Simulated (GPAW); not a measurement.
## CH2F2: atomisation calculation

- system: CH2F2, SMILES FCF
- method: PBE/plane waves, RKS, scalar-relativistic datasets (GPAW 26.7.0)

The geometry comes from this level: PBE0-D4/def2-TZVP.

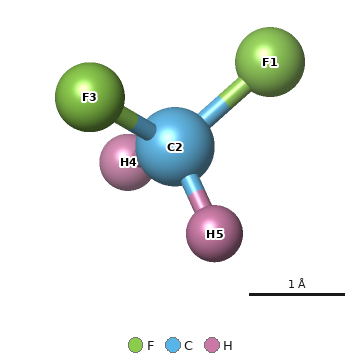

Fig. 1: The structure (ball-and-stick view, seen at a tilt; atoms are numbered from 1 in the order of the input).

## Input (run.py)
```python
from ase import Atoms
from ase.io import read
from gpaw import GPAW, PW

# Structure
system = read("run.xyz")
system.center(vacuum=4.5)

# Calculator
calculator = GPAW(mode={"name": "pw", "ecut": 400},
                  xc="PBE",
                  symmetry="off",
                  maxiter=100,
                  txt="run.txt")
system.calc = calculator

e = system.get_potential_energy()
e_mol = {"PBE": e}

# Atoms
e_atom = {}
for symbol in sorted(set(system.symbols)):
    atom = Atoms(symbol, cell=system.cell, pbc=system.pbc)
    atom.center()
    atom.calc = GPAW(mode=PW(400),
                     xc="PBE",
                     maxiter=150,
                     symmetry="off",
                     hund=True,
                     txt=f'{symbol}_atom.txt')
    e = atom.get_potential_energy()
    e_atom[symbol] = {"PBE": e}

atomisation = {xc: sum(e_atom[x][xc] for x in system.symbols) - e_mol[xc] for xc in e_mol}
for xc, de in atomisation.items():
    print(f'{xc:32} {de:9.3f} eV')
```

## File run.xyz
```
5

F     -1.073300     0.191200     0.698300
C      0.010100    -0.016900    -0.082300
F      1.090500    -0.179200     0.713200
H     -0.142700    -0.932900    -0.659500
H      0.165300     0.864200    -0.711100
```

Run as:
```bash
python run.py
```

## Output
```
PBE                                 19.599 eV
```

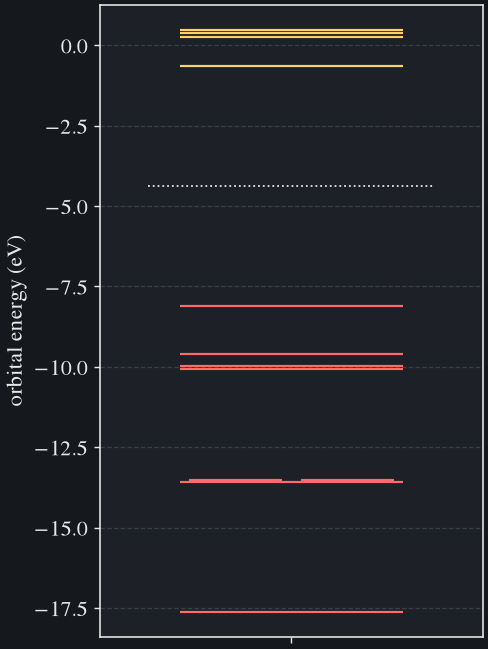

Fig. 2: Orbital energies near the frontier; the dotted line parts filled from empty levels, and levels within 0.02 eV of each other stand side by side. Highest filled −8.12 eV, lowest empty −0.66 eV, 7.46 eV apart.

## Summary

| quantity | value |
| --- | --- |
| outcome | converged |
| energy relative to the program's reference atoms | −22.1316 eV |
| atomisation energy | 19.599 eV |
| HOMO | −8.12 eV |
| LUMO | −0.66 eV |
| dipole moment | 1.77 D |
| hardware | 1 thread of Arm Neoverse V1, 24 GiB of memory available, shared host |
| wall time | 23 s |
| peak memory | 0.89 GiB |
